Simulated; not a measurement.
# Hg2PS3: one candidate structure, part 2 of 4

Where does Hg2PS3 go from the start given, Li3CeBi2 type (P-3m1, No. 164)?

DFT PBE, scalar-relativistic, plane waves, PAW. The steps go on from the part before.

**3. A loose first relaxation**

input.yaml

```yaml
crystal:
  lattice:
    - [4.6838086592, 0.0, 0.0]
    - [-2.3419043296, 4.0562972853, 0.0]
    - [0.0, 0.0, 7.485286795]
  atoms:
    - { symbol: Hg, position: [0.3333333333, 0.6666666667, 0.25328] }
    - { symbol: Hg, position: [0.6666666667, 0.3333333333, 0.74672] }
    - { symbol: P, position: [0.0, 0.0, 0.0] }
    - { symbol: S, position: [0.3333333333, 0.6666666667, 0.647] }
    - { symbol: S, position: [0.6666666667, 0.3333333333, 0.353] }
    - { symbol: S, position: [0.0, 0.0, 0.5] }
basis:
  ecutwfc: 420
kpoints:
  mp_grid: { grid: [6, 6, 2] }
hamiltonian:
  xc: pbe
scf:
  occupations: { method: gaussian, width: 0.1 }
  lower_state_search: "off"
output:
  forces: true
  stress: true
  eigenvalues: true
relax:
  adjacent_minimum: "off"
  f_tol: 0.04
  max_steps: 70
  cell: { stress_tol: 0.4 }
```

Started as:

```
dft run input.yaml --threads 1 --pin off --max-ram 2560MiB --backend cpu --events-out ev --progress --plain --runs-dir out
```

The program printed:

```text
Warning: RAYON_NUM_THREADS=1 ignored (pool sized by the plan → 1); use --threads N
Engine: dft, x86_64-unknown-linux-gnu
Pseudopotentials: kind: paw
Pseudopotential: Hg, paw, valence charge 20, recommended cutoff 420 eV (normal), Hg.paw
Pseudopotential: P, paw, valence charge 5, recommended cutoff 420 eV (normal), P.paw
Pseudopotential: S, paw, valence charge 6, recommended cutoff 420 eV (normal), S.paw
Functional definition: PBE
  parameter kappa = 0.804
  parameter beta = 0.06672455060314922
  exchange = pbe_x(kappa = kappa, mu = beta*pi^2/3)
  correlation = pbe_c(beta = beta)
Crystal: 6 atoms, lattice volume = 142.212 Å³
Basis set: ecut = 420 eV, 2791 PW (Γ), exchange–correlation on 64×64×108 points (8 copies of the dense FFT grid, shifted against one another)
Bands: 38, of which v1, the nominal top of the filled ones, is band 32 counted from 1 (31 counted from 0)
Symmetry: 12 space group operations
Space group: P-3m1 (ITA 164), of the structure as read, at distance tolerance 5.2e-5 Å
k-points: 14 of 72
Non-local potential: Hg, projectors of the file, l = 0: 3, l = 1: 2, l = 2: 2, l = 3: 1
Non-local potential: P, projectors of the file, l = 0: 2, l = 1: 2, l = 2: 2
Non-local potential: S, projectors of the file, l = 0: 2, l = 1: 2, l = 2: 2
PAW form: soft (Blöchl's): semilocal exchange-correlation on the pseudo side does not see the compensation charge
PAW one-centre angular grid: Hg, 590 points (default); XC on 64 Gauss nodes
PAW one-centre angular grid: P, 110 points (default); XC on 64 Gauss nodes
PAW one-centre angular grid: S, 110 points (default); XC on 64 Gauss nodes
Initial density: superposition of atomic densities (neutral atoms: chi_scale 0, normalization atom), corrected by the library's trained network
Initial wavefunctions: pseudopotential atomic-orbital guess
Functional: x = pbe(κ = 0.804, μ = 0.2195149727645171), c = pbe(β = 0.06672455060314922)
SCF iter   1: F=—  HF=-31083.201557 eV  |F-HF|=—  |Δ(HF+E_count)|=         —  Δρ=5.01e-3  dr2=1.55e-1  ethr=1.77e-3  ⟨swp⟩=6.9  Hψ=2148  notcnv=0
preconditioner: auto → Kerker (q_TF=auto, 2.382 Å⁻¹)  [metal: Δε(μ)=0.041 eV  Ē_g=7.899 eV  σ=0.100 eV  W_gap=0.22  n_scr=34 (ndim 8)  ℏωp=21.3 eV  f_vac=0.008  D(μ)=6.17/eV (n_scr^D=42)]
SCF iter   2: F=—  HF=-31083.195301 eV  |F-HF|=—  |Δ(HF+E_count)|=   6.26e-3  Δρ=2.84e-3  dr2=5.06e-2  ethr=2.46e-4  ⟨swp⟩=1.6  Hψ=660  notcnv=0
SCF iter   3: F=—  HF=-31083.191817 eV  |F-HF|=—  |Δ(HF+E_count)|=   3.48e-3  Δρ=4.03e-4  dr2=3.16e-4  ethr=8.03e-5  ⟨swp⟩=1.9  Hψ=597  notcnv=0
SCF iter   4: F=—  HF=-31083.191906 eV  |F-HF|=—  |Δ(HF+E_count)|=   8.92e-5  Δρ=1.55e-4  dr2=1.40e-4  ethr=5.01e-7  ⟨swp⟩=2.1  Hψ=825  notcnv=0
SCF iter   5: F=—  HF=-31083.191905 eV  |F-HF|=—  |Δ(HF+E_count)|=   9.74e-7  Δρ=4.46e-5  dr2=8.46e-6  ethr=2.22e-7  ⟨swp⟩=1.0  Hψ=523  notcnv=0
SCF iter   6: F=—  HF=-31083.192026 eV  |F-HF|=—  |Δ(HF+E_count)|=   1.21e-4  Δρ=1.33e-5  dr2=5.24e-7  ethr=1.34e-8  ⟨swp⟩=2.4  Hψ=825  notcnv=0
SCF iter   7: F=-31083.192026 eV  HF=-31083.192026 eV  |F-HF|=7.31e-9  |Δ(HF+E_count)|=   2.16e-7  Δρ=4.24e-6  dr2=7.38e-8  ethr=1.59e-10  ⟨swp⟩=9.2  Hψ=2351  notcnv=0
SCF 1 converged in 7 iterations: F = -31083.192026 eV  dr2 = 7.38e-8
relax step   1: F+E_penalty+E_count = -31083.19202585 eV  Δ(F+E_penalty+E_count) = +0.000e0 eV  max|allowed force component| = 9.633e-1 eV/Å  Δτ_max = 0.0000 Å  P = -5.819 GPa  Ω = 142.212 Å³  (7 SCF iters, dr2 threshold 1.00e-7 eV, accepted)
Crystal: 6 atoms, lattice volume = 129.230 Å³
Basis set: ecut = 420 eV, 2539 PW (Γ), exchange–correlation on 64×64×108 points (8 copies of the dense FFT grid, shifted against one another)
Initial density: handed on by an earlier stage of this run
Initial wavefunctions: those handed on with the density
iter 1 solved again at ethr=2.66e-3 eV; its pass at ethr=3.10e-3 eV (dr2=1.68e0 eV) is discarded
SCF iter   1: F=—  HF=-31084.222287 eV  |F-HF|=—  |Δ(HF+E_count)|=         —  Δρ=1.76e-2  dr2=1.68e0  ethr=2.66e-3  ⟨swp⟩=1.0  Hψ=2629  notcnv=0
preconditioner: auto → Resta (q_TF=auto, 2.420 Å⁻¹)  ε∞=8.4  [insulator: Δε(μ)=0.104 eV  Ē_g=8.206 eV  σ=0.100 eV  W_gap=0.53  n_scr=34 (ndim 8)  ℏωp=22.4 eV  f_vac=0.000  D(μ)=3.44/eV (n_scr^D=22)  ε∞_Penn≈8.4]
SCF iter   2: F=—  HF=-31084.118843 eV  |F-HF|=—  |Δ(HF+E_count)|=   1.03e-1  Δρ=8.51e-3  dr2=3.72e-1  ethr=2.66e-3  ⟨swp⟩=1.3  Hψ=537  notcnv=0
preconditioner: auto → Kerker (q_TF=auto, 2.420 Å⁻¹)  [metal: Δε(μ)=0.069 eV  Ē_g=8.230 eV  σ=0.100 eV  W_gap=0.37  n_scr=34 (ndim 8)  ℏωp=22.4 eV  f_vac=0.000  D(μ)=4.14/eV (n_scr^D=34)]
SCF iter   3: F=—  HF=-31084.094229 eV  |F-HF|=—  |Δ(HF+E_count)|=   2.46e-2  Δρ=1.63e-3  dr2=1.08e-2  ethr=5.91e-4  ⟨swp⟩=2.1  Hψ=676  notcnv=0
SCF iter   4: F=—  HF=-31084.094316 eV  |F-HF|=—  |Δ(HF+E_count)|=   8.73e-5  Δρ=6.46e-4  dr2=1.97e-3  ethr=1.71e-5  ⟨swp⟩=1.7  Hψ=619  notcnv=0
SCF iter   5: F=—  HF=-31084.094228 eV  |F-HF|=—  |Δ(HF+E_count)|=   8.81e-5  Δρ=3.03e-4  dr2=4.54e-4  ethr=3.13e-6  ⟨swp⟩=1.5  Hψ=549  notcnv=0
SCF iter   6: F=—  HF=-31084.094219 eV  |F-HF|=—  |Δ(HF+E_count)|=   8.62e-6  Δρ=8.81e-5  dr2=3.87e-5  ethr=7.21e-7  ⟨swp⟩=1.5  Hψ=548  notcnv=0
SCF iter   7: F=-31084.094217 eV  HF=-31084.094217 eV  |F-HF|=1.19e-7  |Δ(HF+E_count)|=   2.13e-6  Δρ=1.26e-5  dr2=3.64e-7  ethr=9.52e-10  ⟨swp⟩=7.0  Hψ=2438  notcnv=0
SCF 2 converged in 7 iterations: F = -31084.094217 eV  dr2 = 3.64e-7
relax step   2: F+E_penalty+E_count = -31084.09421725 eV  Δ(F+E_penalty+E_count) = -9.022e-1 eV  max|allowed force component| = 1.137e0 eV/Å  Δτ_max = 0.1948 Å  P = -4.345 GPa  Ω = 129.230 Å³  energy of the carried Pulay correction = +1.956e-3 eV  (7 SCF iters, dr2 threshold 6.00e-7 eV, accepted)
Crystal: 6 atoms, lattice volume = 121.298 Å³
Basis set: ecut = 420 eV, 2395 PW (Γ), exchange–correlation on 64×64×108 points (8 copies of the dense FFT grid, shifted against one another)
iter 1 solved again at ethr=1.86e-3 eV; its pass at ethr=3.10e-3 eV (dr2=1.17e0 eV) is discarded
SCF iter   1: F=—  HF=-31084.884089 eV  |F-HF|=—  |Δ(HF+E_count)|=         —  Δρ=1.61e-2  dr2=1.17e0  ethr=1.86e-3  ⟨swp⟩=1.3  Hψ=2616  notcnv=0
preconditioner: auto → Resta (q_TF=auto, 2.446 Å⁻¹)  ε∞=8.3  [insulator: Δε(μ)=0.106 eV  Ē_g=8.544 eV  σ=0.100 eV  W_gap=0.53  n_scr=34 (ndim 8)  ℏωp=23.1 eV  f_vac=0.000  D(μ)=3.62/eV (n_scr^D=22)  ε∞_Penn≈8.3]
SCF iter   2: F=—  HF=-31084.805650 eV  |F-HF|=—  |Δ(HF+E_count)|=   7.84e-2  Δρ=8.08e-3  dr2=2.84e-1  ethr=1.86e-3  ⟨swp⟩=1.7  Hψ=566  notcnv=0
preconditioner: auto → Kerker (q_TF=auto, 2.446 Å⁻¹)  [metal: Δε(μ)=0.037 eV  Ē_g=8.559 eV  σ=0.100 eV  W_gap=0.21  n_scr=34 (ndim 8)  ℏωp=23.1 eV  f_vac=0.000  D(μ)=3.83/eV (n_scr^D=34)]
SCF iter   3: F=—  HF=-31084.782932 eV  |F-HF|=—  |Δ(HF+E_count)|=   2.27e-2  Δρ=1.03e-3  dr2=1.63e-3  ethr=4.50e-4  ⟨swp⟩=2.0  Hψ=634  notcnv=0
SCF iter   4: F=—  HF=-31084.783218 eV  |F-HF|=—  |Δ(HF+E_count)|=   2.86e-4  Δρ=3.87e-4  dr2=4.90e-4  ethr=2.58e-6  ⟨swp⟩=2.1  Hψ=887  notcnv=0
SCF iter   5: F=—  HF=-31084.783144 eV  |F-HF|=—  |Δ(HF+E_count)|=   7.38e-5  Δρ=1.19e-4  dr2=3.50e-5  ethr=7.78e-7  ⟨swp⟩=1.4  Hψ=528  notcnv=0
SCF iter   6: F=—  HF=-31084.783142 eV  |F-HF|=—  |Δ(HF+E_count)|=   1.55e-6  Δρ=2.86e-5  dr2=1.63e-6  ethr=5.55e-8  ⟨swp⟩=1.9  Hψ=593  notcnv=0
SCF iter   7: F=-31084.783143 eV  HF=-31084.783143 eV  |F-HF|=3.08e-8  |Δ(HF+E_count)|=   3.19e-7  Δρ=9.53e-6  dr2=2.20e-7  ethr=9.52e-10  ⟨swp⟩=8.8  Hψ=2333  notcnv=0
SCF 3 converged in 7 iterations: F = -31084.783143 eV  dr2 = 2.20e-7
relax step   3: F+E_penalty+E_count = -31084.78314261 eV  Δ(F+E_penalty+E_count) = -6.889e-1 eV  max|allowed force component| = 8.945e-1 eV/Å  Δτ_max = 0.1913 Å  P = -2.719 GPa  Ω = 121.298 Å³  energy of the carried Pulay correction = +3.246e-3 eV  (7 SCF iters, dr2 threshold 6.00e-7 eV, accepted)
[... from here on, the SCF cycles and remarks between the steps are left out ...]
relax step   4: F+E_penalty+E_count = -31085.33699609 eV  Δ(F+E_penalty+E_count) = -5.539e-1 eV  max|allowed force component| = 2.009e-1 eV/Å  Δτ_max = 0.1965 Å  P = +0.743 GPa  Ω = 114.587 Å³  energy of the carried Pulay correction = +4.400e-3 eV  (7 SCF iters, dr2 threshold 6.00e-7 eV, accepted)
relax step   5: F+E_penalty+E_count = -31085.63346674 eV  Δ(F+E_penalty+E_count) = -2.965e-1 eV  max|allowed force component| = 3.637e-1 eV/Å  Δτ_max = 0.0926 Å  P = +2.274 GPa  Ω = 113.448 Å³  energy of the carried Pulay correction = +4.602e-3 eV  (7 SCF iters, dr2 threshold 6.00e-7 eV, accepted)
relax step   6: F+E_penalty+E_count = -31085.86393645 eV  Δ(F+E_penalty+E_count) = -2.305e-1 eV  max|allowed force component| = 1.950e-1 eV/Å  Δτ_max = 0.0258 Å  P = +2.824 GPa  Ω = 113.222 Å³  energy of the carried Pulay correction = +4.642e-3 eV  (7 SCF iters, dr2 threshold 6.00e-7 eV, accepted)
relax step   7: F+E_penalty+E_count = -31086.00507369 eV  Δ(F+E_penalty+E_count) = -1.411e-1 eV  max|allowed force component| = 1.937e-1 eV/Å  Δτ_max = 0.0264 Å  P = +0.590 GPa  Ω = 116.644 Å³  energy of the carried Pulay correction = +4.040e-3 eV  (6 SCF iters, dr2 threshold 6.00e-7 eV, accepted)
relax step   8: F+E_penalty+E_count = -31086.07936656 eV  Δ(F+E_penalty+E_count) = -7.429e-2 eV  max|allowed force component| = 8.370e-2 eV/Å  Δτ_max = 0.0238 Å  P = -0.078 GPa  Ω = 117.569 Å³  energy of the carried Pulay correction = +3.880e-3 eV  (7 SCF iters, dr2 threshold 6.00e-7 eV, accepted)
relax step   9: F+E_penalty+E_count = -31086.08406494 eV  Δ(F+E_penalty+E_count) = -4.698e-3 eV  max|allowed force component| = 1.039e-2 eV/Å  Δτ_max = 0.0169 Å  P = +0.056 GPa  Ω = 117.265 Å³  energy of the carried Pulay correction = +3.932e-3 eV  (6 SCF iters, dr2 threshold 4.88e-7 eV, accepted)
relax step  10: F+E_penalty+E_count = -31086.12020659 eV  Δ(F+E_penalty+E_count) = -3.614e-2 eV  max|allowed force component| = 9.579e-3 eV/Å  Δτ_max = 0.0000 Å  P = +0.557 GPa  Ω = 117.265 Å³  stress off target by 1.55e0 GPa  SCF on the basis re-selected at this cell (its energy is not comparable with the rows above)  (6 SCF iters)
relax step  11: F+E_penalty+E_count = -31086.13564055 eV  Δ(F+E_penalty+E_count) = -1.543e-2 eV  max|allowed force component| = 2.429e-2 eV/Å  Δτ_max = 0.0072 Å  P = +0.167 GPa  Ω = 118.089 Å³  energy of the carried Pulay correction = -1.508e-4 eV  (6 SCF iters, dr2 threshold 6.00e-7 eV, accepted)
relax step  12: F+E_penalty+E_count = -31086.13950056 eV  Δ(F+E_penalty+E_count) = -3.860e-3 eV  max|allowed force component| = 4.292e-3 eV/Å  Δτ_max = 0.0076 Å  P = +0.098 GPa  Ω = 118.340 Å³  energy of the carried Pulay correction = -1.966e-4 eV  (6 SCF iters, dr2 threshold 6.00e-7 eV, accepted)
iter 1 solved again at ethr=3.87e-8 eV; its pass at ethr=3.10e-3 eV (dr2=2.44e-5 eV) is discarded
SCF iter   1: F=—  HF=-31086.139404 eV  |F-HF|=—  |Δ(HF+E_count)|=         —  Δρ=1.83e-4  dr2=1.36e-6  ethr=3.87e-8  ⟨swp⟩=4.5  Hψ=3767  notcnv=0
preconditioner: auto → Kerker (q_TF=auto, 2.456 Å⁻¹)  [metal: Δε(μ)=0.093 eV  Ē_g=9.120 eV  σ=0.100 eV  W_gap=0.49  n_scr=36 (ndim 8)  ℏωp=23.4 eV  f_vac=0.000  D(μ)=3.87/eV (n_scr^D=36)]
SCF iter   2: F=—  HF=-31086.139653 eV  |F-HF|=—  |Δ(HF+E_count)|=   2.49e-4  Δρ=9.33e-5  dr2=3.73e-7  ethr=2.16e-9  ⟨swp⟩=2.1  Hψ=692  notcnv=0
SCF iter   3: F=—  HF=-31086.139744 eV  |F-HF|=—  |Δ(HF+E_count)|=   9.16e-5  Δρ=1.82e-6  dr2=9.62e-9  ethr=5.93e-10  ⟨swp⟩=2.1  Hψ=817  notcnv=0
iter 4 did not close the SCF: its close was put off for the readings that it lacked (scf_convergence_deferred on its scf_iter line)
SCF iter   4: F=-31086.139744 eV  HF=-31086.139744 eV  |F-HF|=5.46e-10  |Δ(HF+E_count)|=   1.35e-9  Δρ=7.52e-7  dr2=2.70e-9  ethr=1.53e-11  ⟨swp⟩=2.4  Hψ=736  notcnv=0
iter 5 did not close the SCF: its close was put off for the readings that it lacked (scf_convergence_deferred on its scf_iter line)
SCF iter   5: F=-31086.139744 eV  HF=-31086.139744 eV  |F-HF|=1.71e-10  |Δ(HF+E_count)|=  9.09e-10  Δρ=2.95e-7  dr2=3.03e-10  ethr=4.29e-12  ⟨swp⟩=2.4  Hψ=750  notcnv=0
SCF iter   6: F=-31086.139744 eV  HF=-31086.139744 eV  |F-HF|=7.28e-12  |Δ(HF+E_count)|=  3.64e-11  Δρ=1.04e-7  dr2=1.87e-11  ethr=1.00e-12  ⟨swp⟩=5.6  Hψ=1952  notcnv=0
SCF 13 converged in 6 iterations: F = -31086.139744 eV  dr2 = 1.87e-11
relax step  13: F+E_penalty+E_count = -31086.13974445 eV  Δ(F+E_penalty+E_count) = -2.439e-4 eV  max|allowed force component| = 4.306e-3 eV/Å  Δτ_max = 0.0000 Å  P = +0.098 GPa  Ω = 118.340 Å³  stress off target by 1.03e-1 GPa  SCF on the basis re-selected at this cell (its energy is not comparable with the rows above)  (6 SCF iters)
basis re-selected at this cell: Δ(F+E_penalty+E_count) = -2.439e-4 eV, ΔP = +0.001 GPa vs the last step (what re-selecting the basis moved, of the pressure what is left beyond the Pulay correction that the steps carried, after the strain that the cell walked since its last selection, with what the two solves' SCF thresholds leave and, on support functions, any second-order correction that the steps lacked; it is no measure of the basis error at this ecutwfc). This SCF's stress stands 1.03e-1 GPa from its target on what of the cell is left free (relax.cell.stress_tol is 4.00e-1 GPa) and its largest allowed force component is 4.31e-3 eV/Å (relax.f_tol is 4.00e-2 eV/Å): within both
SCF converged after 6 iterations
Free energy (F): -31086.139744 eV
Harris-Foulkes:  -31086.139744 eV  (|F-HF|=7.28e-12)
Internal energy: -31086.120390 eV  (E = F + TS)
E sigma→0 (E₀):  -31086.130067 eV
Entropy (-TS):   -0.019354 eV (-3.226 meV/atom)
Fermi energy:    10.445051 eV
--- Per-component energies (eV) ---
  E_band       = -856.245584
  E_kinetic    = 1586.627493
  E_local      = -7090.806195  (includes V_loc(G=0)·N_el)
  E_nonlocal   = 265.861958
  E_hartree    = 3063.446755
  E_xc         = -789.647364
  E_vxc        = -842.720602  (∫ρ·V_xc dr)
  E_paw        = -22257.025904  (= ΣΔE_a)
  E_vpaw       = -902.103602  (= ΣTr[D̂ρ^β])
  E_aug_tail   = 0.001890  (compensation charges beyond the density's cutoff)
  E_ewald      = -5864.579023
  E_smearing   = -0.019354  (= −TS)
  E_closure    = -0.000000  (closes the sum)
  Σ components = -31086.139744   (vs F -31086.139744, Δ=0.00e0)
--- Forces (eV/Å), atoms counted from 1 ---
  atom   1  Hg    -0.00000000     0.00000000     0.00430650
  atom   2  Hg     0.00000000    -0.00000000    -0.00430650
  atom   3  P      0.00000000    -0.00000000     0.00000000
  atom   4  S      0.00000000     0.00000000    -0.00419503
  atom   5  S      0.00000000    -0.00000000     0.00419503
  atom   6  S      0.00000000    -0.00000000     0.00000000
  max |Σ_I F_I| component: 3.24e-17 eV/Å
--- Stress (GPa, compression-positive) ---
        0.096098      -0.000000       0.000000
       -0.000000       0.096098      -0.000000
        0.000000       0.000000       0.102536
  P = ⅓ Tr σ = 0.0982 GPa (0.982 kbar)
--- Band table (eV; the first three rows and the last of 14) ---
  k-point 0: bands = ["-104.3798", "-104.3797", "-52.8308", "-52.8294", "-52.8228", "-52.8228", "-52.8225", "-52.8225", "-5.1198", "-2.9188", "-1.2520", "0.1961", "2.9687", "3.1247", "3.1247", "3.3892", "3.3892", "3.5022", "3.6462", "3.6462", "3.8545", "3.8545", "5.3147", "7.0761", "7.0761", "7.1200", "8.0385", "8.5436", "8.5436", "9.9581", "10.3109", "10.3109", "11.5622", "11.5622", "12.0539", "14.4485", "15.2863", "16.0084"]
  k-point 1: bands = ["-104.3798", "-104.3797", "-52.8308", "-52.8294", "-52.8228", "-52.8228", "-52.8225", "-52.8225", "-5.1113", "-3.0113", "-0.7906", "-0.2931", "3.1234", "3.1234", "3.1246", "3.3908", "3.3908", "3.4600", "3.6450", "3.6450", "3.8554", "3.8554", "5.4774", "6.7733", "7.0949", "7.0949", "8.4638", "8.4638", "8.8256", "8.9748", "10.5790", "10.5790", "11.2909", "11.2909", "12.7768", "14.5796", "14.9812", "16.6768"]
  k-point 2: bands = ["-104.3798", "-104.3797", "-52.8306", "-52.8294", "-52.8233", "-52.8231", "-52.8229", "-52.8227", "-4.8574", "-2.7805", "-1.0512", "-0.1455", "3.0950", "3.1859", "3.2328", "3.3726", "3.4194", "3.5103", "3.6109", "3.6744", "3.8677", "3.8709", "5.2435", "5.8449", "6.6649", "6.8030", "8.4271", "8.5322", "8.9596", "9.1387", "10.0906", "10.7859", "10.9788", "11.0012", "13.4240", "13.7372", "15.6278", "16.3664"]
  k-point 13: bands = ["-104.3797", "-104.3797", "-52.8299", "-52.8299", "-52.8244", "-52.8242", "-52.8242", "-52.8240", "-2.7447", "-2.4717", "-2.4717", "0.0788", "3.2071", "3.2071", "3.2591", "3.3303", "3.4075", "3.4075", "3.6879", "3.8802", "3.8802", "4.4931", "4.7190", "4.7190", "5.9496", "6.7086", "6.7086", "7.2937", "7.2937", "7.7088", "10.4996", "11.2204", "11.2204", "11.6471", "12.8033", "12.8033", "15.9546", "16.9814"]
--- Relaxed structure (11 steps of the walk, 11 accepted, 2 SCFs on fresh bases) ---
  F+E_penalty+E_count = -31086.13974445 eV   max|allowed force component| = 4.306e-3 eV/Å   (the final SCF, on the basis selected at the relaxed cell)
  cell:  # Å, volume = 118.3403 Å³
    - [3.819076047519984, -4.637334969593088e-33, 2.323102991705967e-17]
    - [-1.909538023759992, 3.3074168761369718, -1.1615514958529836e-17]
    - [3.7125966094186904e-17, 1.1047477680108897e-33, 9.368834460726838]
  atoms:
    - { symbol: Hg, position: [0.33333333333333337, 0.6666666666666667, 0.16777376335809965] }
    - { symbol: Hg, position: [0.6666666666666667, 0.33333333333333337, 0.8322262366419005] }
    - { symbol: P, position: [4.413110120288841e-34, 1.7425819383994965e-34, -3.186577675368963e-19] }
    - { symbol: S, position: [0.33333333333333337, 0.6666666666666667, 0.6532775177020398] }
    - { symbol: S, position: [0.6666666666666667, 0.33333333333333337, 0.3467224822979602] }
    - { symbol: S, position: [0.0, 3.1570902668259564e-34, 0.5000000000000001] }
```

It took 28 s on 1 thread of Intel Xeon 6975P-C (Granite Rapids), shared host; peak memory 0.48 GiB.

Relaxation path:

| step | E - E(step 1) (eV/cell) | largest force component (eV/Å) | pressure (GPa) | volume (Å³) |
| --- | --- | --- | --- | --- |
| 1 | 0.0000 | 0.9633 | -5.82 | 142.21 |
| 2 | -0.9022 | 1.1368 | -4.34 | 129.23 |
| 3 | -1.5911 | 0.8945 | -2.72 | 121.30 |
| 4 | -2.1450 | 0.2009 | 0.74 | 114.59 |
| 5 | -2.4414 | 0.3637 | 2.27 | 113.45 |
| 6 | -2.6719 | 0.1950 | 2.82 | 113.22 |
| 7 | -2.8130 | 0.1937 | 0.59 | 116.64 |
| 8 | -2.8873 | 0.0837 | -0.08 | 117.57 |
| 9 | -2.8920 | 0.0104 | 0.06 | 117.26 |
| 10 | -2.9282 | 0.0096 | 0.56 | 117.26 |
| 11 | -2.9436 | 0.0243 | 0.17 | 118.09 |
| 12 | -2.9475 | 0.0043 | 0.10 | 118.34 |
| 13 | -2.9477 | 0.0043 | 0.10 | 118.34 |

Step 1 is the start. Steps 10, 13 each repeat the geometry before them on a plane-wave basis chosen anew, so the energy can jump there without any move.

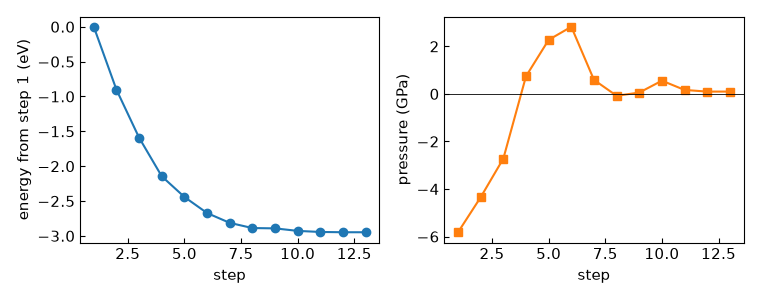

Energy and pressure along the relaxation.

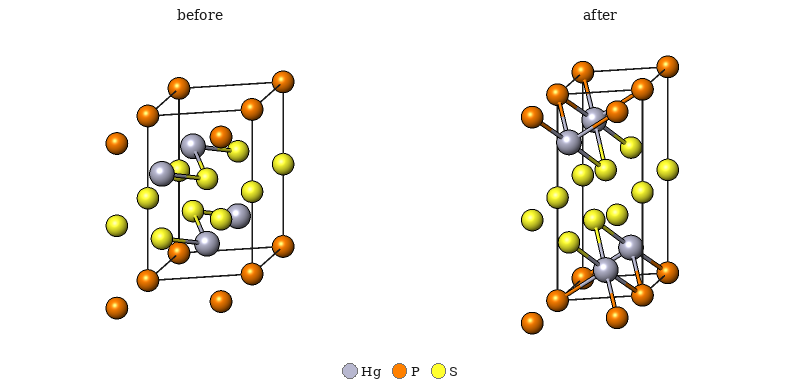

The structure before (left) and after (right) the relaxation, drawn at the same scale.

|  | before | after | change |
| --- | --- | --- | --- |
| a (Å) | 4.684 | 3.819 | -18.5 % |
| b (Å) | 4.684 | 3.819 | -18.5 % |
| c (Å) | 7.485 | 9.369 | +25.2 % |
| volume (Å³/atom) | 23.70 | 19.72 | -16.8 % |
| shortest distance (Å) | 2.805 | 2.631 | -6.2 % |
| space group (0.01 Å) | P-3m1 | P-3m1 | same |

Forces and stress were held to the start's 12 operations: a distortion of lower symmetry was not tested.

(Part 2 of 4 ends here.)
